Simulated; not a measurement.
**Geometry relaxation of SrOs2P2 (part 1 of 2)**

- system: SrOs2P2 (P-3m1, 5 atoms in the cell)
- method: DFT, PBEsol, plane waves, PAW, no spin polarisation

The structure was made by swapping elements on the sites of another compound; it need not be a known phase. Figures and captions count atoms from 1; the log counts them from 0 in places.

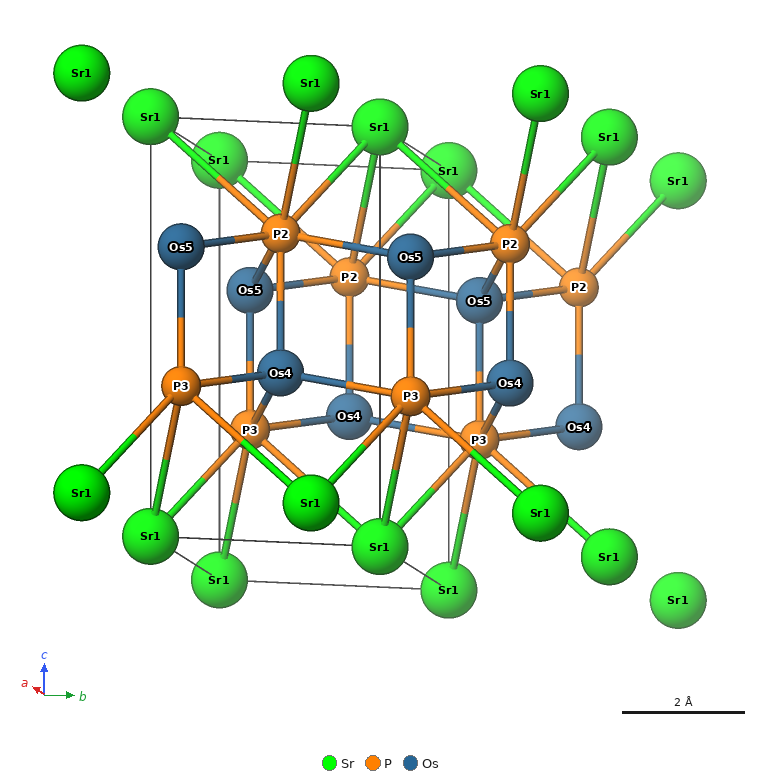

Figure 1. The structure as given in the input (ball-and-stick view of the cell of the calculation, repeated 2 × 2 × 1, seen at an oblique angle; atoms are numbered from 1 in the order of the input). An atom can appear more than once, as a periodic image.

Summary

| quantity | value |
| --- | --- |
| outcome | converged |
| space group (tolerance 0.01 Å) | P-3m1 (164) |
| electrons treated | 52 |
| free energy | −27477.0349 eV |
| Fermi energy | 13.920 eV |
| gap on the k-point mesh | none (metallic) |
| pressure | 0.00 GPa |
| final volume | 92.71 Å³ |
| largest force (length of the vector) at the end | 0.002 eV/Å |
| final cell | a = 3.893 Å, b = 3.893 Å, c = 7.062 Å, α = 90.00°, β = 90.00°, γ = 120.00° |
| hardware | 1 thread of Arm Neoverse V2, 24 GiB of memory available, shared host |
| wall time | 69 s |
| peak memory | 0.51 GiB |

Notes

Settings chosen away from the usual ones: scf.occupations.width set to 0.3 (from 0.1). These settings are looser than, or depart from, a standard set-up, so the numbers are not reference values for this system. Spin–orbit coupling is left out, which matters for Os.

Input file
```yaml
crystal:
  lattice:
    - [3.8897762836, 0.0, 0.0]
    - [-1.9448881418, 3.3686450767, 0.0]
    - [0.0, 0.0, 7.0677767607]
  atoms:
    - { symbol: Sr, position: [0.0, 0.0, 0.0] }
    - { symbol: P, position: [0.3333333333, 0.6666666667, 0.7029458672] }
    - { symbol: P, position: [0.6666666667, 0.3333333333, 0.2970541328] }
    - { symbol: Os, position: [0.3333333333, 0.6666666667, 0.3711771797] }
    - { symbol: Os, position: [0.6666666667, 0.3333333333, 0.6288228203] }
basis:
  ecutwfc: 420
kpoints:
  mp_grid: { grid: [12, 12, 6] }
hamiltonian:
  xc: pbesol
scf:
  occupations: { method: gaussian, width: 0.3 }
output:
  forces: true
  eigenvalues: true
  stress: true
relax:
  adjacent_minimum: "off"
  f_tol: 0.01
  max_steps: 80
  cell: { stress_tol: 0.05 }
```

Run as:
```bash
dft run input.yaml --threads 1 --pin off --max-ram 2560MiB --backend cpu --events-out ev --progress --plain --runs-dir out
```

Output
```
The last accepted step is kept in [file] (removed where the run ends without a failure and the disk answers)
Engine: dft, aarch64-unknown-linux-gnu
Pseudopotentials: kind: paw
Pseudopotential: Sr, paw, valence charge 10, recommended cutoff 420 eV (normal), Sr.paw
Pseudopotential: P, paw, valence charge 5, recommended cutoff 420 eV (normal), P.paw
Pseudopotential: Os, paw, valence charge 16, recommended cutoff 420 eV (normal), Os.paw
Functional definition: PBEsol
  exchange = pbesol_x
  correlation = pbesol_c
Crystal: 5 atoms, lattice volume = 92.611 Å³
Basis set: ecut = 420 eV, 1847 PW (Γ), exchange–correlation on 54×54×96 points (8 copies of the dense FFT grid, shifted against one another)
Bands: 32, of which v1, the nominal top of the filled ones, is band 26 counted from 1 (25 counted from 0)
Symmetry: 12 space group operations
Space group: P-3m1 (ITA 164), of the structure as read, at distance tolerance 4.5e-5 Å
k-points: 100 of 864
Non-local potential: Sr, projectors of the file, l = 0: 3, l = 1: 2, l = 2: 2
Non-local potential: P, projectors of the file, l = 0: 2, l = 1: 2, l = 2: 2
Non-local potential: Os, projectors of the file, l = 0: 3, l = 1: 2, l = 2: 2, l = 3: 1
PAW form: soft (Blöchl's): semilocal exchange-correlation on the pseudo side does not see the compensation charge
PAW frozen core: Sr, regenerated for the run's functional, and the local potential with it (the file was generated under x = pbe(κ = 0.804, μ = 0.2195149727645171), c = pbe(β = 0.06672455060314922))
PAW frozen core: P, regenerated for the run's functional, and the local potential with it (the file was generated under x = pbe(κ = 0.804, μ = 0.2195149727645171), c = pbe(β = 0.06672455060314922))
PAW frozen core: Os, regenerated for the run's functional, and the local potential with it (the file was generated under x = pbe(κ = 0.804, μ = 0.2195149727645171), c = pbe(β = 0.06672455060314922))
PAW one-centre angular grid: Sr, 110 points (default); XC on 64 Gauss nodes
PAW one-centre angular grid: P, 110 points (default); XC on 64 Gauss nodes
PAW one-centre angular grid: Os, 590 points (default); XC on 64 Gauss nodes
Initial density: superposition of atomic densities (neutral atoms: chi_scale 0, normalization atom), corrected by the library's trained network
Initial wavefunctions: pseudopotential atomic-orbital guess
Functional: x = pbesol(κ = 0.804, μ = 0.12345679012345678), c = pbesol(β = 0.046)
SCF iter   1: F=—  HF=-27477.035533 eV  |F-HF|=—  |Δ(HF+E_count)|=         —  Δρ=5.76e-3  dr2=1.65e-2  ethr=1.77e-3  ⟨swp⟩=8.0  Hψ=16073  notcnv=0
preconditioner: auto → Kerker (q_TF=auto, 2.478 Å⁻¹)  [metal: Δε(μ)=0.014 eV  Ē_g=9.283 eV  σ=0.300 eV  W_gap=0.03  n_scr=22 (ndim 8)  ℏωp=22.5 eV  f_vac=0.000  D(μ)=2.62/eV (n_scr^D=22)]
SCF iter   2: F=—  HF=-27477.035917 eV  |F-HF|=—  |Δ(HF+E_count)|=   3.84e-4  Δρ=3.33e-3  dr2=8.26e-3  ethr=3.17e-5  ⟨swp⟩=2.3  Hψ=5402  notcnv=0
SCF iter   3: F=—  HF=-27477.034292 eV  |F-HF|=—  |Δ(HF+E_count)|=   1.62e-3  Δρ=6.12e-4  dr2=6.78e-4  ethr=1.59e-5  ⟨swp⟩=2.0  Hψ=4428  notcnv=0
SCF iter   4: F=—  HF=-27477.034203 eV  |F-HF|=—  |Δ(HF+E_count)|=   8.90e-5  Δρ=2.70e-4  dr2=1.57e-4  ethr=1.30e-6  ⟨swp⟩=1.9  Hψ=3736  notcnv=0
SCF iter   5: F=—  HF=-27477.034184 eV  |F-HF|=—  |Δ(HF+E_count)|=   1.94e-5  Δρ=7.26e-5  dr2=1.64e-5  ethr=3.02e-7  ⟨swp⟩=2.2  Hψ=4134  notcnv=0
SCF iter   6: F=—  HF=-27477.034178 eV  |F-HF|=—  |Δ(HF+E_count)|=   5.96e-6  Δρ=1.85e-5  dr2=1.39e-6  ethr=3.15e-8  ⟨swp⟩=2.1  Hψ=4354  notcnv=0
SCF iter   7: F=—  HF=-27477.034178 eV  |F-HF|=—  |Δ(HF+E_count)|=   5.94e-8  Δρ=6.30e-6  dr2=2.38e-7  ethr=2.67e-9  ⟨swp⟩=1.4  Hψ=3380  notcnv=0
SCF iter   8: F=-27477.034178 eV  HF=-27477.034178 eV  |F-HF|=4.00e-8  |Δ(HF+E_count)|=   2.94e-8  Δρ=2.92e-6  dr2=4.32e-8  ethr=1.92e-10  ⟨swp⟩=9.1  Hψ=14347  notcnv=0
SCF 1 converged in 8 iterations: F = -27477.034178 eV  dr2 = 4.32e-8
  greatest PAW one-centre occupation: 1.000 electrons in one spin orbital (limit 2), on the Os atom at site 4 (counted from 0), in its partial waves of l = 0
relax step   1: F+E_penalty+E_count = -27477.03417773 eV  Δ(F+E_penalty+E_count) = +0.000e0 eV  max|allowed force component| = 6.778e-2 eV/Å  Δτ_max = 0.0000 Å  P = +0.016 GPa  Ω = 92.611 Å³  (8 SCF iters, dr2 threshold 1.00e-7 eV, accepted)
Crystal: 5 atoms, lattice volume = 92.759 Å³
Initial density: handed on by an earlier stage of this run
Initial wavefunctions: those handed on with the density
iter 1 solved again at ethr=1.39e-6 eV; its pass at ethr=3.10e-3 eV (dr2=7.22e-4 eV) is discarded
SCF iter   1: F=—  HF=-27477.034938 eV  |F-HF|=—  |Δ(HF+E_count)|=         —  Δρ=6.88e-4  dr2=7.45e-4  ethr=1.39e-6  ⟨swp⟩=3.0  Hψ=18112  notcnv=0
preconditioner: auto → Kerker (q_TF=auto, 2.477 Å⁻¹)  [metal: Δε(μ)=0.023 eV  Ē_g=9.282 eV  σ=0.300 eV  W_gap=0.04  n_scr=22 (ndim 8)  ℏωp=22.5 eV  f_vac=0.000  D(μ)=2.57/eV (n_scr^D=22)]
SCF iter   2: F=—  HF=-27477.034849 eV  |F-HF|=—  |Δ(HF+E_count)|=   8.90e-5  Δρ=3.56e-4  dr2=2.29e-4  ethr=1.39e-6  ⟨swp⟩=1.1  Hψ=3207  notcnv=0
SCF iter   3: F=—  HF=-27477.034809 eV  |F-HF|=—  |Δ(HF+E_count)|=   4.05e-5  Δρ=5.66e-5  dr2=8.02e-6  ethr=4.40e-7  ⟨swp⟩=1.3  Hψ=3325  notcnv=0
SCF iter   4: F=—  HF=-27477.034808 eV  |F-HF|=—  |Δ(HF+E_count)|=   1.04e-6  Δρ=1.82e-5  dr2=4.67e-7  ethr=1.54e-8  ⟨swp⟩=2.3  Hψ=4751  notcnv=0
iter 5 did not close the SCF: its close was put off for the readings that it lacked (scf_convergence_deferred on its scf_iter line)
SCF iter   5: F=-27477.034807 eV  HF=-27477.034807 eV  |F-HF|=2.02e-8  |Δ(HF+E_count)|=   4.25e-8  Δρ=3.55e-6  dr2=3.51e-8  ethr=8.97e-10  ⟨swp⟩=2.1  Hψ=4716  notcnv=0
SCF iter   6: F=-27477.034807 eV  HF=-27477.034807 eV  |F-HF|=7.97e-10  |Δ(HF+E_count)|=   1.41e-9  Δρ=1.24e-6  dr2=2.84e-9  ethr=6.75e-11  ⟨swp⟩=4.1  Hψ=11951  notcnv=0
SCF 2 converged in 6 iterations: F = -27477.034807 eV  dr2 = 2.84e-9
relax step   2: F+E_penalty+E_count = -27477.03480746 eV  Δ(F+E_penalty+E_count) = -6.297e-4 eV  max|allowed force component| = 2.121e-2 eV/Å  Δτ_max = 0.0056 Å  P = -0.131 GPa  Ω = 92.759 Å³  energy of the carried Pulay correction = -3.174e-5 eV  (6 SCF iters, dr2 threshold 2.87e-7 eV, accepted)
Crystal: 5 atoms, lattice volume = 92.679 Å³
iter 1 solved again at ethr=2.49e-8 eV; its pass at ethr=3.10e-3 eV (dr2=1.30e-5 eV) is discarded
SCF iter   1: F=—  HF=-27477.034857 eV  |F-HF|=—  |Δ(HF+E_count)|=         —  Δρ=1.32e-4  dr2=1.57e-5  ethr=2.49e-8  ⟨swp⟩=3.1  Hψ=17385  notcnv=0
preconditioner: auto → Kerker (q_TF=auto, 2.478 Å⁻¹)  [metal: Δε(μ)=0.020 eV  Ē_g=9.290 eV  σ=0.300 eV  W_gap=0.04  n_scr=22 (ndim 8)  ℏωp=22.5 eV  f_vac=0.000  D(μ)=2.58/eV (n_scr^D=22)]
SCF iter   2: F=—  HF=-27477.034849 eV  |F-HF|=—  |Δ(HF+E_count)|=   7.92e-6  Δρ=7.55e-5  dr2=5.73e-6  ethr=2.49e-8  ⟨swp⟩=1.2  Hψ=3239  notcnv=0
SCF iter   3: F=—  HF=-27477.034847 eV  |F-HF|=—  |Δ(HF+E_count)|=   1.58e-6  Δρ=9.90e-6  dr2=1.56e-7  ethr=1.10e-8  ⟨swp⟩=2.0  Hψ=4359  notcnv=0
iter 4 did not close the SCF: its close was put off for the readings that it lacked (scf_convergence_deferred on its scf_iter line)
SCF iter   4: F=-27477.034847 eV  HF=-27477.034847 eV  |F-HF|=5.57e-9  |Δ(HF+E_count)|=   1.90e-8  Δρ=3.55e-6  dr2=2.22e-8  ethr=3.01e-10  ⟨swp⟩=2.0  Hψ=4434  notcnv=0
iter 5 did not close the SCF: its close was put off for the readings that it lacked (scf_convergence_deferred on its scf_iter line)
SCF iter   5: F=-27477.034847 eV  HF=-27477.034847 eV  |F-HF|=6.15e-10  |Δ(HF+E_count)|=  9.60e-10  Δρ=8.30e-7  dr2=1.53e-9  ethr=4.26e-11  ⟨swp⟩=2.1  Hψ=4384  notcnv=0
SCF iter   6: F=-27477.034847 eV  HF=-27477.034847 eV  |F-HF|=5.46e-11  |Δ(HF+E_count)|=  1.46e-11  Δρ=1.72e-7  dr2=9.12e-11  ethr=2.94e-12  ⟨swp⟩=2.9  Hψ=10460  notcnv=0
SCF 3 converged in 6 iterations: F = -27477.034847 eV  dr2 = 9.12e-11
relax step   3: F+E_penalty+E_count = -27477.03484727 eV  Δ(F+E_penalty+E_count) = -3.981e-5 eV  max|allowed force component| = 1.786e-2 eV/Å  Δτ_max = 0.0016 Å  P = +0.107 GPa  Ω = 92.679 Å³  energy of the carried Pulay correction = -1.468e-5 eV  (6 SCF iters, dr2 threshold 6.40e-8 eV, accepted)
Crystal: 5 atoms, lattice volume = 92.711 Å³
iter 1 solved again at ethr=5.20e-9 eV; its pass at ethr=3.10e-3 eV (dr2=2.70e-6 eV) is discarded
SCF iter   1: F=—  HF=-27477.034876 eV  |F-HF|=—  |Δ(HF+E_count)|=         —  Δρ=5.05e-5  dr2=2.93e-6  ethr=5.20e-9  ⟨swp⟩=3.0  Hψ=17642  notcnv=0
preconditioner: auto → Kerker (q_TF=auto, 2.478 Å⁻¹)  [metal: Δε(μ)=0.019 eV  Ē_g=9.286 eV  σ=0.300 eV  W_gap=0.04  n_scr=22 (ndim 8)  ℏωp=22.5 eV  f_vac=0.000  D(μ)=2.58/eV (n_scr^D=22)]
SCF iter   2: F=—  HF=-27477.034871 eV  |F-HF|=—  |Δ(HF+E_count)|=   5.48e-6  Δρ=2.96e-5  dr2=1.09e-6  ethr=5.20e-9  ⟨swp⟩=1.0  Hψ=3200  notcnv=0
iter 3 did not close the SCF: its close was put off for the readings that it lacked (scf_convergence_deferred on its scf_iter line)
SCF iter   3: F=-27477.034870 eV  HF=-27477.034870 eV  |F-HF|=8.11e-9  |Δ(HF+E_count)|=   2.58e-7  Δρ=4.42e-6  dr2=3.22e-8  ethr=2.09e-9  ⟨swp⟩=2.0  Hψ=4330  notcnv=0
iter 4 did not close the SCF: its close was put off for the readings that it lacked (scf_convergence_deferred on its scf_iter line)
SCF iter   4: F=-27477.034870 eV  HF=-27477.034870 eV  |F-HF|=7.42e-10  |Δ(HF+E_count)|=   3.88e-9  Δρ=1.35e-6  dr2=3.08e-9  ethr=6.20e-11  ⟨swp⟩=2.1  Hψ=4435  notcnv=0
iter 5 did not close the SCF: its close was put off for the readings that it lacked (scf_convergence_deferred on its scf_iter line)
SCF iter   5: F=-27477.034870 eV  HF=-27477.034870 eV  |F-HF|=7.64e-11  |Δ(HF+E_count)|=  7.28e-12  Δρ=3.20e-7  dr2=2.33e-10  ethr=5.92e-12  ⟨swp⟩=2.0  Hψ=4319  notcnv=0
SCF iter   6: F=-27477.034870 eV  HF=-27477.034870 eV  |F-HF|=1.82e-11  |Δ(HF+E_count)|=  2.18e-11  Δρ=7.53e-8  dr2=1.38e-11  ethr=1.00e-12  ⟨swp⟩=2.7  Hψ=9180  notcnv=0
SCF 4 converged in 6 iterations: F = -27477.034870 eV  dr2 = 1.38e-11
relax step   4: F+E_penalty+E_count = -27477.03487027 eV  Δ(F+E_penalty+E_count) = -2.300e-5 eV  max|allowed force component| = 1.510e-3 eV/Å  Δτ_max = 0.0009 Å  P = +0.004 GPa  Ω = 92.711 Å³  energy of the carried Pulay correction = -2.150e-5 eV  (6 SCF iters, dr2 threshold 3.22e-8 eV, accepted)
Initial wavefunctions: pseudopotential atomic-orbital guess (no wavefunctions were taken with the density)
iter 1 solved again at ethr=3.01e-6 eV; its pass at ethr=3.10e-3 eV (dr2=1.57e-3 eV) is discarded
```
